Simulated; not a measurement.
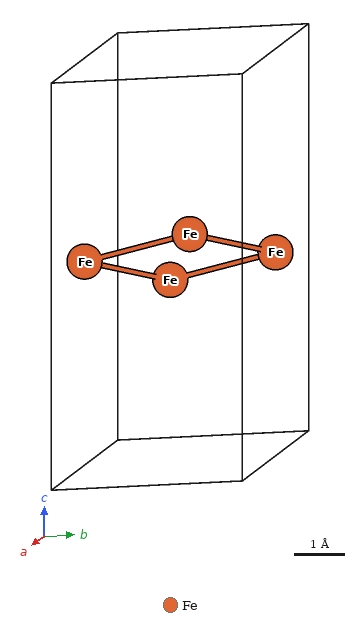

Figure 1. The structure as given in the input (ball-and-stick view of the cell of the calculation, with the vacuum cut short, seen slightly off an axis). An atom can appear more than once, as a periodic image. Near neighbours in the periodic cell (some may lie outside the picture): Fe has 3 Fe at 2.41 Å; Fe has 6 Fe at 2.41 Å.

**Geometry relaxation, with input and output: Fe (part 1 of 2)**

The run: geometry relaxation of Fe (slab, 3 atoms in the cell). Method and program: DFT, PBEsol, plane waves, PAW, spin-polarised.

Input file:
```yaml
crystal:
  lattice:
    - [3.9430112925, 0.0, 0.0]
    - [-1.9715056462, 3.4147479467, 0.0]
    - [0.0, 0.0, 17.6097]
  atoms:
    - { symbol: Fe, position: [0.1666666665, 0.3333333335, 0.4542942918], spin: 2.5 }
    - { symbol: Fe, position: [0.5000000005, 0.9999999995, 0.4999999999], spin: 2.5 }
    - { symbol: Fe, position: [0.8333333335, 0.6666666665, 0.5457057082], spin: 2.5 }
magnetization:
  spin_polarized: true
kpoints:
  mp_grid: { grid: [9, 9, 1] }
scf:
  occupations: { method: fermi_dirac, width: 0.08 }
hamiltonian:
  xc: pbesol
  pseudopotentials: { kind: paw }
output:
  forces: true
  stress: true
  eigenvalues: true
relax:
  f_tol: 0.01
  max_steps: 40
efield:
  axis: 3
  amplitude: 0
  dipole_correction: true
```

Run as:
```bash
dft run input.yaml --threads 2 --pin off --max-ram 6144MiB --backend cpu --events-out ev --progress --plain --runs-dir out
```

The program's output:
```
Warning: output.stress: scf.convergence.dr2_threshold = 1e-7 eV (the SCF's general default) is looser than the 3e-10 eV advised for a printed stress (1e-10 eV for each atom of the cell: 3). What an SCF threshold leaves in a stress goes as its square root, and in the free energy as the threshold itself, and one threshold admits the most on a small cell: of the crystals measured, under no hybrid functional and no lock of the moments, on runs that ended without the residual-converged pass, on stresses that held no estimate of that error, the worst erred by over 100 MPa in a component at 1e-7 eV an atom and by under 5 at 1e-10. Every solve of this run answers to scf.convergence.dr2_threshold, and the tensor of one is reported: a single SCF on the reported geometry and on this run's grids (its basis.xc_grid and basis.ecutrho_ratio typed), with scf.convergence.dr2_threshold at 3e-10 eV or tighter, prints it and tightens no other solve. Else set scf.convergence.dr2_threshold to 3e-10 eV or tighter. The threshold is an SCF's pass mark: one that does not reach it within its budget of iterations ends unconverged, or closes short of it on a stop that the run arms, and scf.convergence.dr2_threshold's page says what that costs each kind of run
The last accepted step is kept in [file] (removed where the run ends without a failure and the disk answers)
Engine: dft, aarch64-unknown-linux-gnu
Pseudopotentials: kind: paw
Pseudopotential: Fe, paw, valence charge 16, recommended cutoff 420 eV (normal), Fe.paw
Functional definition: PBEsol
  exchange = pbesol_x
  correlation = pbesol_c
Crystal: 3 atoms, lattice volume = 237.104 Å³
Basis set: ecut = 420 eV, 4703 PW (Γ), exchange–correlation on 54×54×240 points (8 copies of the dense FFT grid, shifted against one another)
Bands: 34, of which v1, the nominal top of the filled ones, is band 24 counted from 1 (23 counted from 0)
Symmetry: 6 space group operations
k-points: 12 of 81 (time reversal used)
Non-local potential: Fe, projectors of the file, l = 0: 3, l = 1: 2, l = 2: 3, l = 3: 1
PAW form: soft (Blöchl's): semilocal exchange-correlation on the pseudo side does not see the compensation charge
PAW frozen core: Fe, regenerated for the run's functional, and the local potential with it (the file was generated under x = pbe(κ = 0.804, μ = 0.2195149727645171), c = pbe(β = 0.06672455060314922))
PAW one-centre angular grid: Fe, 590 points (default); XC on 64 Gauss nodes
Initial density: superposition of atomic densities (neutral atoms: chi_scale 0, normalization atom)
Starting moments: Σ|m| = 7.5 μB on 3 of 3 sites
Initial wavefunctions: pseudopotential atomic-orbital guess
Functional: x = pbesol(κ = 0.804, μ = 0.12345679012345678), c = pbesol(β = 0.046)
SCF iter   1: F=—  HF=-13339.800945 eV  |F-HF|=—  |Δ(HF+E_count)|=         —  Δρ=2.66e-2 (↑1.78e-2 ↓2.66e-2)  dr2=4.83e0  dr2_m=7.86e-1  M=7.839 μB ∫|m|=7.945 μB  β_m=1.00  ethr=3.10e-3  p=0.000 e·Å  D=1.83e-13 V/Å  ΔV_dip=-0.00 eV  dr2_dipole=3.31e-8  V_vac-E_F(+/−)=6.67/6.67 eV  ⟨swp⟩=10.2  Hψ=4217  notcnv=0  defer=1
Mixer restart at iter 1: flushing history
efield: sawtooth ramp at fractional position 0.9500 (placed from the atoms, in the widest stretch of the axis that holds none; the zero of the levels goes with the place), width 0.1000; the density the first Hamiltonian is built on has a dipole p = 0.000 e·Å; the dipole correction subtracts the counter field D = 1.83e-13 V/Å, which shifts the + side's vacuum level by -0.00 eV against the − side's; the planar-averaged density in the ramp window peaks in size at 5.6e-7 e/Å³
preconditioner: auto → LDOS  [metal: Δε(μ)=0.041 eV  Ē_g=5.073 eV  σ=0.080 eV  W_gap=0.13  n_scr=40 (ndim 8)  ℏωp=11.8 eV  f_vac=0.695  D(μ)=4.22/eV (n_scr^D=10)]
spin=Collinear: LDOS preconditioning applied to the charge; magnetization (m = ρ↑ − ρ↓) channel mixes plain (no charge-response kernel on spin).
SCF iter   2: F=—  HF=-13339.703207 eV  |F-HF|=—  |Δ(HF+E_count)|=   9.77e-2  Δρ=8.93e-3 (↑7.51e-3 ↓8.93e-3)  dr2=1.56e0  dr2_m=4.45e-2  M=8.002 μB ∫|m|=8.208 μB  β_m=0.41  ethr=3.10e-3  p=-0.000 e·Å  D=-2.74e-5 V/Å  ΔV_dip=0.00 eV  dr2_dipole=4.29e-8  V_vac-E_F(+/−)=5.80/5.80 eV  ⟨swp⟩=2.5  Hψ=1411  notcnv=0  defer=20
density mixer auto → msr1: a metal under ldos (density of states about μ 2.52 of a free-electron gas's, 40 screened modes)
SCF iter   3: F=—  HF=-13340.555106 eV  |F-HF|=—  |Δ(HF+E_count)|=   8.52e-1  Δρ=6.65e-3 (↑6.65e-3 ↓5.36e-3)  dr2=6.95e-2  dr2_m=6.49e-2  M=8.226 μB ∫|m|=8.506 μB  β_m=0.61  ethr=3.10e-3  p=0.000 e·Å  D=6.59e-6 V/Å  ΔV_dip=-0.00 eV  dr2_dipole=3.86e-9  V_vac-E_F(+/−)=4.69/4.70 eV  ⟨swp⟩=3.4  Hψ=1507  notcnv=0  defer=20
SCF iter   4: F=—  HF=-13341.100245 eV  |F-HF|=—  |Δ(HF+E_count)|=         —  Δρ=5.77e-3 (↑5.77e-3 ↓3.29e-3)  dr2=3.90e-2  dr2_m=3.74e-2  M=8.431 μB ∫|m|=8.702 μB  β_m=0.61  ethr=1.45e-4  p=-0.000 e·Å  D=-6.22e-6 V/Å  ΔV_dip=0.00 eV  dr2_dipole=3.15e-8  V_vac-E_F(+/−)=4.36/4.36 eV  ⟨swp⟩=2.6  Hψ=1656  notcnv=0  defer=22
SCF iter   5: F=—  HF=-13341.151915 eV  |F-HF|=—  |Δ(HF+E_count)|=   5.17e-2  Δρ=1.66e-3 (↑1.66e-3 ↓1.56e-3)  dr2=6.22e-3  dr2_m=3.48e-3  M=8.413 μB ∫|m|=8.693 μB  β_m=0.65  ethr=8.12e-5  p=0.000 e·Å  D=1.50e-5 V/Å  ΔV_dip=-0.00 eV  dr2_dipole=1.76e-9  V_vac-E_F(+/−)=4.20/4.20 eV  ⟨swp⟩=2.2  Hψ=1581  notcnv=0  defer=22
SCF iter   6: F=—  HF=-13341.151189 eV  |F-HF|=—  |Δ(HF+E_count)|=   7.26e-4  Δρ=9.67e-4 (↑9.67e-4 ↓8.92e-4)  dr2=2.78e-3  dr2_m=9.08e-4  M=8.422 μB ∫|m|=8.705 μB  β_m=0.67  ethr=1.30e-5  p=0.000 e·Å  D=8.00e-6 V/Å  ΔV_dip=-0.00 eV  dr2_dipole=7.09e-10  V_vac-E_F(+/−)=4.17/4.17 eV  ⟨swp⟩=2.3  Hψ=1596  notcnv=0  defer=25
SCF iter   7: F=—  HF=-13341.151297 eV  |F-HF|=—  |Δ(HF+E_count)|=   1.08e-4  Δρ=3.60e-4 (↑3.60e-4 ↓3.17e-4)  dr2=7.58e-5  dr2_m=2.36e-4  M=8.418 μB ∫|m|=8.699 μB  β_m=0.83  ethr=5.80e-6  p=0.000 e·Å  D=1.62e-6 V/Å  ΔV_dip=-0.00 eV  dr2_dipole=3.73e-10  V_vac-E_F(+/−)=4.16/4.16 eV  ⟨swp⟩=2.5  Hψ=1470  notcnv=0  defer=24
SCF iter   8: F=—  HF=-13341.151351 eV  |F-HF|=—  |Δ(HF+E_count)|=   5.45e-5  Δρ=1.16e-4 (↑7.58e-5 ↓1.16e-4)  dr2=1.70e-5  dr2_m=1.63e-5  M=8.417 μB ∫|m|=8.698 μB  β_m=0.87  ethr=1.58e-7  p=0.000 e·Å  D=4.06e-6 V/Å  ΔV_dip=-0.00 eV  dr2_dipole=2.02e-9  V_vac-E_F(+/−)=4.15/4.15 eV  ⟨swp⟩=3.2  Hψ=1747  notcnv=0  defer=25
SCF iter   9: F=—  HF=-13341.151352 eV  |F-HF|=—  |Δ(HF+E_count)|=   8.94e-7  Δρ=4.98e-5 (↑2.53e-5 ↓4.98e-5)  dr2=9.23e-6  dr2_m=5.34e-7  M=8.417 μB ∫|m|=8.698 μB  β_m=0.76  ethr=3.54e-8  p=-0.000 e·Å  D=-3.53e-6 V/Å  ΔV_dip=0.00 eV  dr2_dipole=1.79e-9  V_vac-E_F(+/−)=4.15/4.15 eV  ⟨swp⟩=2.0  Hψ=1373  notcnv=0  defer=25
SCF iter  10: F=—  HF=-13341.151351 eV  |F-HF|=—  |Δ(HF+E_count)|=   1.00e-6  Δρ=1.23e-5 (↑1.23e-5 ↓6.04e-6)  dr2=2.45e-7  dr2_m=1.11e-7  M=8.417 μB ∫|m|=8.698 μB  β_m=0.74  ethr=1.92e-8  p=0.000 e·Å  D=1.49e-7 V/Å  ΔV_dip=-0.00 eV  dr2_dipole=1.39e-11  V_vac-E_F(+/−)=4.15/4.15 eV  ⟨swp⟩=2.0  Hψ=1072  notcnv=0  defer=25
SCF iter  11: F=-13341.151351 eV  HF=-13341.151351 eV  |F-HF|=1.50e-8  |Δ(HF+E_count)|=   1.46e-7  Δρ=2.66e-6 (↑2.03e-6 ↓2.66e-6)  dr2=1.64e-8  dr2_m=9.45e-9  M=8.417 μB ∫|m|=8.698 μB  ethr=5.10e-10  p=0.000 e·Å  D=8.47e-8 V/Å  ΔV_dip=-0.00 eV  dr2_dipole=3.05e-10  V_vac-E_F(+/−)=4.15/4.15 eV  ⟨swp⟩=9.3  Hψ=3558  notcnv=0
SCF 1 converged in 11 iterations: F = -13341.151351 eV  dr2 = 1.64e-8
  greatest PAW one-centre occupation: 1.003 electrons in one spin orbital (limit 2), on the Fe atom at site 0 (counted from 0), in its partial waves of l = 1
relax step   1: F+E_penalty+E_count = -13341.15135142 eV  Δ(F+E_penalty+E_count) = +0.000e0 eV  max|allowed force component| = 1.276e0 eV/Å  Δτ_max = 0.0000 Å  (11 SCF iters, dr2 threshold 2.50e-6 eV, accepted)
Initial density: handed on by an earlier stage of this run
Starting moments: Σ|m| = 7.5 μB on 3 of 3 sites; this step starts from the density that it was given
Initial wavefunctions: those handed on with the density
iter 1 solved again at ethr=2.50e-4 eV; its pass at ethr=3.10e-3 eV (dr2=1.20e-1 eV) is discarded
SCF iter   1: F=—  HF=-13341.321196 eV  |F-HF|=—  |Δ(HF+E_count)|=         —  Δρ=1.04e-2 (↑9.53e-3 ↓1.04e-2)  dr2=1.22e-1  dr2_m=1.86e-1  M=8.190 μB ∫|m|=8.448 μB  β_m=1.00  ethr=2.50e-4  p=0.000 e·Å  D=8.46e-8 V/Å  ΔV_dip=-0.00 eV  dr2_dipole=2.85e-11  V_vac-E_F(+/−)=4.18/4.18 eV  ⟨swp⟩=1.9  Hψ=3829  notcnv=0  defer=15
efield: sawtooth ramp at fractional position 0.9500 (handed on by an earlier solve), width 0.1000; the density the first Hamiltonian is built on has a dipole p = 0.000 e·Å; the dipole correction subtracts the counter field D = 8.46e-8 V/Å, which shifts the + side's vacuum level by -0.00 eV against the − side's; the planar-averaged density in the ramp window peaks in size at 1.7e-5 e/Å³
preconditioner: auto → LDOS  [metal: Δε(μ)=0.025 eV  Ē_g=5.058 eV  σ=0.080 eV  W_gap=0.08  n_scr=40 (ndim 8)  ℏωp=11.8 eV  f_vac=0.733  D(μ)=4.28/eV (n_scr^D=10)]
spin=Collinear: LDOS preconditioning applied to the charge; magnetization (m = ρ↑ − ρ↓) channel mixes plain (no charge-response kernel on spin).
SCF iter   2: F=—  HF=-13341.413038 eV  |F-HF|=—  |Δ(HF+E_count)|=   9.18e-2  Δρ=2.36e-3 (↑2.36e-3 ↓2.27e-3)  dr2=2.77e-2  dr2_m=5.40e-4  M=8.188 μB ∫|m|=8.440 μB  β_m=0.32  ethr=2.50e-4  p=-0.000 e·Å  D=-1.92e-6 V/Å  ΔV_dip=0.00 eV  dr2_dipole=3.59e-11  V_vac-E_F(+/−)=4.16/4.16 eV  ⟨swp⟩=2.6  Hψ=1426  notcnv=0  defer=27
density mixer auto → msr1: a metal under ldos (density of states about μ 2.35 of a free-electron gas's, 40 screened modes)
SCF iter   3: F=—  HF=-13341.413280 eV  |F-HF|=—  |Δ(HF+E_count)|=   2.42e-4  Δρ=1.85e-3 (↑1.85e-3 ↓1.31e-3)  dr2=7.44e-3  dr2_m=1.53e-3  M=8.199 μB ∫|m|=8.445 μB  β_m=0.55  ethr=5.77e-5  p=-0.000 e·Å  D=-2.01e-6 V/Å  ΔV_dip=0.00 eV  dr2_dipole=8.38e-11  V_vac-E_F(+/−)=4.16/4.16 eV  ⟨swp⟩=1.5  Hψ=1058  notcnv=0  defer=27
SCF iter   4: F=—  HF=-13341.418619 eV  |F-HF|=—  |Δ(HF+E_count)|=   5.34e-3  Δρ=4.65e-4 (↑3.76e-4 ↓4.65e-4)  dr2=7.56e-4  dr2_m=2.07e-4  M=8.213 μB ∫|m|=8.452 μB  β_m=0.78  ethr=1.55e-5  p=0.000 e·Å  D=1.83e-7 V/Å  ΔV_dip=-0.00 eV  dr2_dipole=1.73e-11  V_vac-E_F(+/−)=4.21/4.21 eV  ⟨swp⟩=2.0  Hψ=1281  notcnv=0  defer=27
SCF iter   5: F=—  HF=-13341.419401 eV  |F-HF|=—  |Δ(HF+E_count)|=   7.82e-4  Δρ=2.96e-4 (↑2.96e-4 ↓1.54e-4)  dr2=3.15e-4  dr2_m=1.98e-5  M=8.212 μB ∫|m|=8.449 μB  β_m=0.73  ethr=1.58e-6  p=-0.000 e·Å  D=-6.34e-8 V/Å  ΔV_dip=0.00 eV  dr2_dipole=3.39e-11  V_vac-E_F(+/−)=4.25/4.25 eV  ⟨swp⟩=2.4  Hψ=1543  notcnv=0  defer=27
SCF iter   6: F=—  HF=-13341.419385 eV  |F-HF|=—  |Δ(HF+E_count)|=   1.66e-5  Δρ=1.86e-4 (↑1.86e-4 ↓8.16e-5)  dr2=7.88e-5  dr2_m=1.62e-5  M=8.215 μB ∫|m|=8.452 μB  β_m=0.68  ethr=6.55e-7  p=0.000 e·Å  D=3.52e-8 V/Å  ΔV_dip=-0.00 eV  dr2_dipole=8.07e-13  V_vac-E_F(+/−)=4.26/4.26 eV  ⟨swp⟩=2.5  Hψ=1414  notcnv=0  defer=27
SCF iter   7: F=-13341.419360 eV  HF=-13341.419368 eV  |F-HF|=7.35e-6  |Δ(HF+E_count)|=   1.69e-5  Δρ=4.85e-5 (↑3.87e-5 ↓4.85e-5)  dr2=1.07e-5  dr2_m=8.96e-7  M=8.214 μB ∫|m|=8.450 μB  ethr=1.64e-7  p=0.000 e·Å  D=7.49e-8 V/Å  ΔV_dip=-0.00 eV  dr2_dipole=1.20e-11  V_vac-E_F(+/−)=4.27/4.27 eV  ⟨swp⟩=9.1  Hψ=3720  notcnv=0
SCF 2 converged in 7 iterations: F = -13341.419360 eV  dr2 = 1.07e-5
[... from here on the iterations of each SCF are left out, up to the last one ...]
relax step   2: F+E_penalty+E_count = -13341.41936031 eV  Δ(F+E_penalty+E_count) = -2.680e-1 eV  max|allowed force component| = 4.959e-1 eV/Å  Δτ_max = 0.1528 Å  (7 SCF iters, dr2 threshold 1.00e-4 eV, accepted)
efield: sawtooth ramp at fractional position 0.9500 (handed on by an earlier solve), width 0.1000; the density the first Hamiltonian is built on has a dipole p = 0.000 e·Å; the dipole correction subtracts the counter field D = 7.50e-8 V/Å, which shifts the + side's vacuum level by -0.00 eV against the − side's; the planar-averaged density in the ramp window peaks in size at 2.0e-5 e/Å³
preconditioner: auto → LDOS  [metal: Δε(μ)=0.005 eV  Ē_g=5.088 eV  σ=0.080 eV  W_gap=0.02  n_scr=40 (ndim 8)  ℏωp=11.8 eV  f_vac=0.739  D(μ)=5.40/eV (n_scr^D=40)]
spin=Collinear: LDOS preconditioning applied to the charge; magnetization (m = ρ↑ − ρ↓) channel mixes plain (no charge-response kernel on spin).
density mixer auto → msr1: a metal under ldos (density of states about μ 2.41 of a free-electron gas's, 40 screened modes)
SCF 3 converged in 8 iterations: F = -13341.481822 eV  dr2 = 3.99e-6
relax step   3: F+E_penalty+E_count = -13341.48182225 eV  Δ(F+E_penalty+E_count) = -6.246e-2 eV  max|allowed force component| = 3.059e-1 eV/Å  Δτ_max = 0.0827 Å  (8 SCF iters, dr2 threshold 1.54e-5 eV, accepted)
efield: sawtooth ramp at fractional position 0.9500 (handed on by an earlier solve), width 0.1000; the density the first Hamiltonian is built on has a dipole p = 0.000 e·Å; the dipole correction subtracts the counter field D = 9.99e-8 V/Å, which shifts the + side's vacuum level by -0.00 eV against the − side's; the planar-averaged density in the ramp window peaks in size at 1.1e-5 e/Å³
preconditioner: auto → LDOS  [metal: Δε(μ)=0.056 eV  Ē_g=5.247 eV  σ=0.080 eV  W_gap=0.17  n_scr=40 (ndim 8)  ℏωp=11.8 eV  f_vac=0.748  D(μ)=3.87/eV (n_scr^D=8)]
spin=Collinear: LDOS preconditioning applied to the charge; magnetization (m = ρ↑ − ρ↓) channel mixes plain (no charge-response kernel on spin).
density mixer auto → msr1: a metal under ldos (density of states about μ 2.45 of a free-electron gas's, 40 screened modes)
SCF 4 converged in 8 iterations: F = -13341.544457 eV  dr2 = 1.42e-6
relax step   4: F+E_penalty+E_count = -13341.54445687 eV  Δ(F+E_penalty+E_count) = -6.263e-2 eV  max|allowed force component| = 1.738e-1 eV/Å  Δτ_max = 0.1163 Å  (8 SCF iters, dr2 threshold 1.41e-5 eV, accepted)
efield: sawtooth ramp at fractional position 0.9500 (handed on by an earlier solve), width 0.1000; the density the first Hamiltonian is built on has a dipole p = -0.000 e·Å; the dipole correction subtracts the counter field D = -4.47e-7 V/Å, which shifts the + side's vacuum level by +0.00 eV against the − side's; the planar-averaged density in the ramp window peaks in size at 2.6e-5 e/Å³
preconditioner: auto → LDOS  [metal: Δε(μ)=0.026 eV  Ē_g=5.405 eV  σ=0.080 eV  W_gap=0.08  n_scr=40 (ndim 8)  ℏωp=11.8 eV  f_vac=0.758  D(μ)=2.81/eV (n_scr^D=8)]
spin=Collinear: LDOS preconditioning applied to the charge; magnetization (m = ρ↑ − ρ↓) channel mixes plain (no charge-response kernel on spin).
density mixer auto → msr1: a metal under ldos (density of states about μ 2.37 of a free-electron gas's, 40 screened modes)
SCF 5 converged in 11 iterations: F = -13341.484289 eV  dr2 = 2.69e-9
relax step   5: F+E_penalty+E_count = -13341.48428912 eV  Δ(F+E_penalty+E_count) = +6.017e-2 eV  max|allowed force component| = 5.643e-1 eV/Å  Δτ_max = 0.1417 Å  (11 SCF iters, dr2 threshold 9.75e-6 eV, rejected (line search))
```

Time and hardware: the run behind this (3 atoms in its input) took 69 s of wall time on 2 threads of Arm Neoverse V1, with a peak memory of 0.52 GiB. The host was shared with other jobs. The program was a development build.
